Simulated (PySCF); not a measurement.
**Geometry relaxation of SiH2O2**

The run: geometry relaxation of SiH2O2. Method and program: PBE0/def2-TZVP, RKS, dispersion D4 (PySCF 2.14.0).

The atoms were displaced at random from an optimised geometry. Figures and captions count atoms from 1; the log counts them from 0 in places.

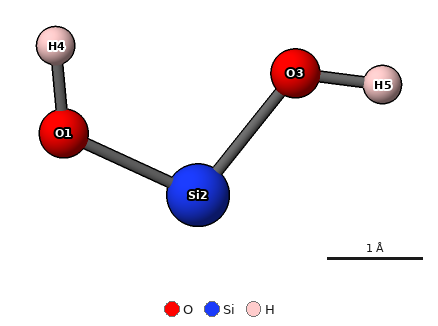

**Figure 1.** The starting structure (ball-and-stick view, seen at a tilt; atoms are numbered from 1 in the order of the input). Bond lengths as drawn: H–O 0.93 to 0.95 Å and O–Si 1.61 to 1.67 Å.

Input (run.py)
```python
from pyscf import gto, dft
from pyscf.geomopt.geometric_solver import kernel as optimise

molecule = gto.M(
    atom='start.xyz',
    verbose=3,
    basis='def2-tzvp',
    spin=0,
    max_memory=1860,
)

mf = dft.RKS(molecule, xc='pbe0')
mf = mf.density_fit(auxbasis='def2-universal-jkfit')
mf.conv_tol = 1e-09
mf.disp = 'd4'
mf.max_cycle = 100
mf.grids.level = 4
converged, mol_eq = optimise(mf, maxsteps=100)
print('converged:', converged)
print(mol_eq.tostring())

mf.reset(mol_eq)
molecule = mol_eq
mf.kernel()
energy = mf.e_tot
print(f'total energy: {energy:.8f} hartree')
```

File start.xyz
```
5

O     -1.447634    -0.063102    -0.213563
Si    -0.242915    -0.805111     0.561142
O      1.046065     0.149080     0.094757
H     -1.287364     0.627992    -0.847310
H      1.881001     0.004122     0.468714
```

Launched with:
```bash
OMP_NUM_THREADS=1 python run.py
```

Log
```
#|     Arguments passed to driver run_optimizer():      |#
customengine              <pyscf.geomopt.geometric_solver.PySCFEngine object>
maxiter                   100
----------------------------------------------------------
Custom engine selected.
Bonds will be generated from interatomic distances less than 1.20 times sum of covalent radii
15 internal coordinates being used (instead of 15 Cartesians)
Internal coordinate system (atoms numbered from 1):
Distance 1-2
Distance 1-4
Distance 2-3
Distance 3-5
Angle 2-1-4
Angle 1-2-3
Angle 2-3-5
Dihedral 4-1-2-3
Dihedral 1-2-3-5
Translation-X 1-5
Translation-Y 1-5
Translation-Z 1-5
Rotation-A 1-5
Rotation-B 1-5
Rotation-C 1-5
<class 'geometric.internal.Distance'> : 4
<class 'geometric.internal.Angle'> : 3
<class 'geometric.internal.Dihedral'> : 2
<class 'geometric.internal.TranslationX'> : 1
<class 'geometric.internal.TranslationY'> : 1
<class 'geometric.internal.TranslationZ'> : 1
<class 'geometric.internal.RotationA'> : 1
<class 'geometric.internal.RotationB'> : 1
<class 'geometric.internal.RotationC'> : 1
> ===== Optimization Info: ====
> Job type: Energy minimization
> Maximum number of optimization cycles: 100
> Initial / maximum trust radius (Angstrom): 0.100 / 0.300
> Convergence Criteria:
> Will converge when all 5 criteria are reached:
>  |Delta-E| < 1.00e-06
>  RMS-Grad  < 3.00e-04
>  Max-Grad  < 4.50e-04
>  RMS-Disp  < 1.20e-03
>  Max-Disp  < 1.80e-03
> === End Optimization Info ===

Geometry optimization cycle 1
Cartesian coordinates (Angstrom)
 Atom        New coordinates             dX        dY        dZ
   O  -1.447634  -0.063102  -0.213563    0.000000  0.000000  0.000000
  Si  -0.242915  -0.805111   0.561142    0.000000  0.000000  0.000000
   O   1.046065   0.149080   0.094757    0.000000  0.000000 -0.000000
   H  -1.287364   0.627992  -0.847310    0.000000  0.000000  0.000000
   H   1.881001   0.004122   0.468714   -0.000000  0.000000  0.000000

WARN: Mole.unit (angstrom) is changed to Bohr

converged SCF energy = -441.004302615419
--------------- DFRKS_Scanner gradients ---------------
         x                y                z
0 O     0.0145537627     0.0032511334     0.0028141683
1 Si    -0.0168874701     0.0041597958    -0.0092231305
2 O     0.0388700108    -0.0059956474     0.0156051406
3 H    -0.0030023349    -0.0098262326     0.0060868819
4 H    -0.0335427088     0.0083977972    -0.0152701605
----------------------------------------------
cycle 1: E = -441.004302615  dE = -441.004  norm(grad) = 0.0630844
Step    0 : Gradient = 2.821e-02/4.231e-02 (rms/max) Energy = -441.0043026154
Hessian Eigenvalues: 2.30000e-02 2.30000e-02 5.00000e-02 ... 4.87656e-01 5.73922e-01 6.34102e-01

Geometry optimization cycle 2
Cartesian coordinates (Angstrom)
 Atom        New coordinates             dX        dY        dZ
   O  -1.450727  -0.096154  -0.250063   -0.003093 -0.033052 -0.036500
  Si  -0.239681  -0.791577   0.591302    0.003234  0.013534  0.030160
   O   1.028126   0.165396   0.098988   -0.017939  0.016316  0.004231
   H  -1.286416   0.651259  -0.833108    0.000948  0.023267  0.014202
   H   1.898314  -0.015247   0.455938    0.017313 -0.019369 -0.012776
converged SCF energy = -441.006429302144
--------------- DFRKS_Scanner gradients ---------------
         x                y                z
0 O     0.0063332686    -0.0010012759     0.0025944118
1 Si    -0.0058213021     0.0011783685    -0.0025188650
2 O     0.0022148712    -0.0014111876     0.0015853402
3 H    -0.0018357190    -0.0003572442    -0.0003030124
4 H    -0.0008820807     0.0015881282    -0.0013331489
----------------------------------------------
cycle 2: E = -441.006429302  dE = -0.00212669  norm(grad) = 0.0103702
Step    1 : Displace = 3.384e-02/4.943e-02 (rms/max) Trust = 1.000e-01 (=) Grad = 4.638e-03/6.917e-03 (rms/max) E (change) = -441.0064293021 (-2.127e-03) Quality = 1.095
Hessian Eigenvalues: 2.25706e-02 2.30068e-02 4.99998e-02 ... 4.51050e-01 5.76194e-01 6.59571e-01

Geometry optimization cycle 3
Cartesian coordinates (Angstrom)
 Atom        New coordinates             dX        dY        dZ
   O  -1.456480  -0.102094  -0.255177   -0.005753 -0.005939 -0.005114
  Si  -0.235330  -0.786631   0.594095    0.004351  0.004946  0.002794
   O   1.024636   0.173866   0.094946   -0.003490  0.008470 -0.004042
   H  -1.277086   0.651554  -0.827133    0.009331  0.000295  0.005974
   H   1.893357  -0.022796   0.454818   -0.004957 -0.007549 -0.001121
converged SCF energy = -441.006591212309
--------------- DFRKS_Scanner gradients ---------------
         x                y                z
0 O     0.0027504638    -0.0004315298     0.0007886043
1 Si    -0.0016802337     0.0007741777    -0.0008866036
2 O    -0.0010555597    -0.0008232906     0.0004758676
3 H    -0.0011809113     0.0001436781    -0.0002638305
4 H     0.0011775470     0.0003415504    -0.0000878536
----------------------------------------------
cycle 3: E = -441.006591212  dE = -0.00016191  norm(grad) = 0.00419476
Step    2 : Displace = 9.495e-03/1.131e-02 (rms/max) Trust = 1.414e-01 (+) Grad = 1.876e-03/2.894e-03 (rms/max) E (change) = -441.0065912123 (-1.619e-04) Quality = 1.402
Hessian Eigenvalues: 2.30019e-02 2.39435e-02 4.99777e-02 ... 4.48990e-01 5.76144e-01 6.88400e-01

Geometry optimization cycle 4
Cartesian coordinates (Angstrom)
 Atom        New coordinates             dX        dY        dZ
   O  -1.462493  -0.103527  -0.254433   -0.006013 -0.001433  0.000744
  Si  -0.232943  -0.786233   0.593482    0.002387  0.000398 -0.000613
   O   1.019807   0.180278   0.087672   -0.004829  0.006411 -0.007274
   H  -1.260519   0.648469  -0.821871    0.016567 -0.003085  0.005262
   H   1.884163  -0.025425   0.454069   -0.009194 -0.002629 -0.000749
converged SCF energy = -441.006650105112
--------------- DFRKS_Scanner gradients ---------------
         x                y                z
0 O     0.0001301536     0.0001646518    -0.0002493907
1 Si     0.0007711217     0.0002451383     0.0000765220
2 O    -0.0013896694    -0.0002105774    -0.0001018744
3 H    -0.0003563899     0.0000777583    -0.0000579788
4 H     0.0008573175    -0.0002692419     0.0003580402
----------------------------------------------
cycle 4: E = -441.006650105  dE = -5.88928e-05  norm(grad) = 0.00195572
Step    3 : Displace = 1.062e-02/1.799e-02 (rms/max) Trust = 2.000e-01 (+) Grad = 8.746e-04/1.409e-03 (rms/max) E (change) = -441.0066501051 (-5.889e-05) Quality = 1.131
Hessian Eigenvalues: 2.30040e-02 2.38699e-02 4.98575e-02 ... 4.69444e-01 5.76486e-01 6.76790e-01

Geometry optimization cycle 5
Cartesian coordinates (Angstrom)
 Atom        New coordinates             dX        dY        dZ
   O  -1.463989  -0.103109  -0.253475   -0.001496  0.000418  0.000959
  Si  -0.234054  -0.787520   0.592718   -0.001111 -0.001287 -0.000764
   O   1.018203   0.180746   0.085620   -0.001604  0.000469 -0.002052
   H  -1.254621   0.647170  -0.820663    0.005897 -0.001300  0.001208
   H   1.881637  -0.024198   0.452973   -0.002526  0.001228 -0.001096
converged SCF energy = -441.006655408354
--------------- DFRKS_Scanner gradients ---------------
         x                y                z
0 O    -0.0000966281     0.0001411519    -0.0001605855
1 Si     0.0004393892     0.0000416693     0.0000862284
2 O    -0.0004353778    -0.0000121527    -0.0000741214
3 H    -0.0001133485    -0.0000159220     0.0000064500
4 H     0.0002188124    -0.0001474736     0.0001668974
----------------------------------------------
cycle 5: E = -441.006655408  dE = -5.30324e-06  norm(grad) = 0.000750402
Step    4 : Displace = 3.463e-03/6.382e-03 (rms/max) Trust = 2.828e-01 (+) Grad = 3.356e-04/4.497e-04 (rms/max) E (change) = -441.0066554084 (-5.303e-06) Quality = 1.271
Hessian Eigenvalues: 2.29996e-02 2.36891e-02 4.90546e-02 ... 4.41739e-01 5.74822e-01 6.52275e-01

Geometry optimization cycle 6
Cartesian coordinates (Angstrom)
 Atom        New coordinates             dX        dY        dZ
   O  -1.464409  -0.102974  -0.253444   -0.000420  0.000135  0.000031
  Si  -0.235376  -0.788556   0.592442   -0.001322 -0.001036 -0.000276
   O   1.016989   0.180332   0.084840   -0.001214 -0.000415 -0.000779
   H  -1.251735   0.646766  -0.820233    0.002886 -0.000403  0.000430
   H   1.880675  -0.023055   0.451554   -0.000962  0.001143 -0.001419
converged SCF energy = -441.006656365879
--------------- DFRKS_Scanner gradients ---------------
         x                y                z
0 O     0.0000103543     0.0000320625    -0.0000101951
1 Si     0.0000236127    -0.0000352111     0.0000295104
2 O     0.0000575585     0.0000593577    -0.0000296600
3 H    -0.0000176363    -0.0000190876     0.0000112423
4 H    -0.0000609116    -0.0000301668     0.0000238254
----------------------------------------------
cycle 6: E = -441.006656366  dE = -9.57525e-07  norm(grad) = 0.000132714
Step    5 : Displace = 1.851e-03/3.213e-03 (rms/max) Trust = 3.000e-01 (+) Grad = 5.935e-05/8.784e-05 (rms/max) E (change) = -441.0066563659 (-9.575e-07) Quality = 1.083
Hessian Eigenvalues: 2.30001e-02 2.40113e-02 4.63947e-02 ... 4.46189e-01 5.73985e-01 6.73128e-01

Geometry optimization cycle 7
Cartesian coordinates (Angstrom)
 Atom        New coordinates             dX        dY        dZ
   O  -1.464625  -0.103028  -0.253797   -0.000216 -0.000054 -0.000353
  Si  -0.235894  -0.788809   0.592233   -0.000518 -0.000253 -0.000209
   O   1.016586   0.179984   0.084613   -0.000403 -0.000347 -0.000227
   H  -1.251388   0.646753  -0.820361    0.000348 -0.000013 -0.000128
   H   1.880604  -0.022851   0.450829   -0.000071  0.000203 -0.000725
converged SCF energy = -441.0066564397
--------------- DFRKS_Scanner gradients ---------------
         x                y                z
0 O     0.0000318424    -0.0000056006     0.0000198102
1 Si    -0.0000501029    -0.0000205378     0.0000043116
2 O     0.0000685142     0.0000461217    -0.0000156072
3 H    -0.0000017840    -0.0000066966     0.0000081947
4 H    -0.0000354568    -0.0000063743     0.0000080310
----------------------------------------------
cycle 7: E = -441.00665644  dE = -7.3821e-08  norm(grad) = 0.000113714
```

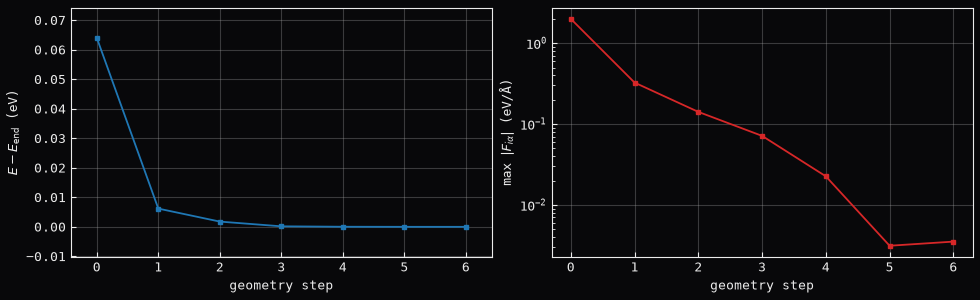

**Figure 2.** Progress of the relaxation, step by step (steps are counted from 0).

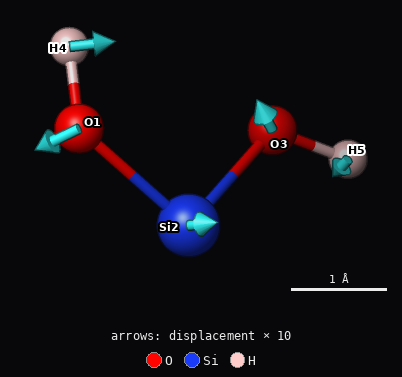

**Figure 3.** The starting structure with the displacements as teal arrows, magnified 10 times (ball-and-stick view, seen at a tilt). The two geometries are laid on each other by the best rigid fit. Over 6 geometry steps the energy falls by 0.064 eV. The largest force component goes from 2 to 0.0035 eV/Å. The atom that moves furthest after the best rigid fit is O1 (0.058 Å). By element the largest moves are O 0.058 Å, H 0.050 Å, Si 0.038 Å. Among the contacts that change: O3–H5 0.926 → 0.960 Å, O1–Si2 1.613 → 1.642 Å, O1–H4 0.951 → 0.964 Å, Si2–O3 1.670 → 1.663 Å. Among the angles that change: Si2–O1–H4 121.9° → 117.5°, Si2–O3–H5 119.6° → 116.0°. (Atoms are counted from 1 in the order of the input.)

```
Step    6 : Displace = 4.089e-04/5.420e-04 (rms/max) Trust = 3.000e-01 (=) Grad = 5.085e-05/8.405e-05 (rms/max) E (change) = -441.0066564397 (-7.382e-08) Quality = 1.066
Hessian Eigenvalues: 2.30001e-02 2.40113e-02 4.63947e-02 ... 4.46189e-01 5.73985e-01 6.73128e-01
Converged! =D

converged: True
O          -1.46462463       -0.10302769       -0.25379653
Si         -0.23589393       -0.78880896        0.59223265
O           1.01658571        0.17998426        0.08461323
H          -1.25138774        0.64675329       -0.82036081
H           1.88060356       -0.02285146        0.45082876
converged SCF energy = -441.006656439711
total energy: -441.00665644 hartree
```

Trajectory as extended XYZ (Å, eV, eV/Å), 7 frames, from step=0 to step=6
```
5
Properties=species:S:1:pos:R:3:forces:R:3 step=0 energy=-12000.33841
O    -1.4476   -0.0631   -0.2136   -0.7484  -0.1672  -0.1447
Si   -0.2429   -0.8051    0.5611    0.8684  -0.2139   0.4743
O     1.0461    0.1491    0.0948   -1.9988   0.3083  -0.8024
H    -1.2874    0.6280   -0.8473    0.1544   0.5053  -0.3130
H     1.8810    0.0041    0.4687    1.7248  -0.4318   0.7852
5
Properties=species:S:1:pos:R:3:forces:R:3 step=1 energy=-12000.39628
O    -1.4507   -0.0962   -0.2501   -0.3257   0.0515  -0.1334
Si   -0.2397   -0.7916    0.5913    0.2993  -0.0606   0.1295
O     1.0281    0.1654    0.0990   -0.1139   0.0726  -0.0815
H    -1.2864    0.6513   -0.8331    0.0944   0.0184   0.0156
H     1.8983   -0.0152    0.4559    0.0454  -0.0817   0.0686
5
Properties=species:S:1:pos:R:3:forces:R:3 step=2 energy=-12000.40069
O    -1.4565   -0.1021   -0.2552   -0.1414   0.0222  -0.0406
Si   -0.2353   -0.7866    0.5941    0.0864  -0.0398   0.0456
O     1.0246    0.1739    0.0949    0.0543   0.0423  -0.0245
H    -1.2771    0.6516   -0.8271    0.0607  -0.0074   0.0136
H     1.8934   -0.0228    0.4548   -0.0606  -0.0176   0.0045
5
Properties=species:S:1:pos:R:3:forces:R:3 step=3 energy=-12000.40229
O    -1.4625   -0.1035   -0.2544   -0.0067  -0.0085   0.0128
Si   -0.2329   -0.7862    0.5935   -0.0397  -0.0126  -0.0039
O     1.0198    0.1803    0.0877    0.0715   0.0108   0.0052
H    -1.2605    0.6485   -0.8219    0.0183  -0.0040   0.0030
H     1.8842   -0.0254    0.4541   -0.0441   0.0138  -0.0184
5
Properties=species:S:1:pos:R:3:forces:R:3 step=4 energy=-12000.40244
O    -1.4640   -0.1031   -0.2535    0.0050  -0.0073   0.0083
Si   -0.2341   -0.7875    0.5927   -0.0226  -0.0021  -0.0044
O     1.0182    0.1807    0.0856    0.0224   0.0006   0.0038
H    -1.2546    0.6472   -0.8207    0.0058   0.0008  -0.0003
H     1.8816   -0.0242    0.4530   -0.0113   0.0076  -0.0086
5
Properties=species:S:1:pos:R:3:forces:R:3 step=5 energy=-12000.40246
O    -1.4644   -0.1030   -0.2534   -0.0005  -0.0016   0.0005
Si   -0.2354   -0.7886    0.5924   -0.0012   0.0018  -0.0015
O     1.0170    0.1803    0.0848   -0.0030  -0.0031   0.0015
H    -1.2517    0.6468   -0.8202    0.0009   0.0010  -0.0006
H     1.8807   -0.0231    0.4516    0.0031   0.0016  -0.0012
5
Properties=species:S:1:pos:R:3:forces:R:3 step=6 energy=-12000.40247
O    -1.4646   -0.1030   -0.2538   -0.0016   0.0003  -0.0010
Si   -0.2359   -0.7888    0.5922    0.0026   0.0011  -0.0002
O     1.0166    0.1800    0.0846   -0.0035  -0.0024   0.0008
H    -1.2514    0.6468   -0.8204    0.0001   0.0003  -0.0004
H     1.8806   -0.0229    0.4508    0.0018   0.0003  -0.0004
```

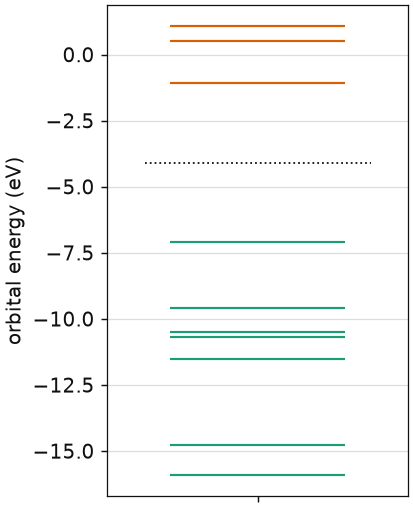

**Figure 4.** Orbital energies near the frontier; the dotted line parts filled from empty levels, and levels within 0.02 eV of each other stand side by side. Highest filled −7.09 eV, lowest empty −1.09 eV, 6.00 eV apart.

Summary

- outcome: converged
- total energy: −441.006656 hartree
- dispersion energy: −0.002145 hartree
- basis functions: 111
- HOMO: −7.09 eV
- LUMO: −1.09 eV
- dipole moment: 1.87 D
- hardware: 1 thread of Arm Neoverse V1, 24 GiB of memory available, shared host
- wall time: 80 s
- peak memory: 1 GiB
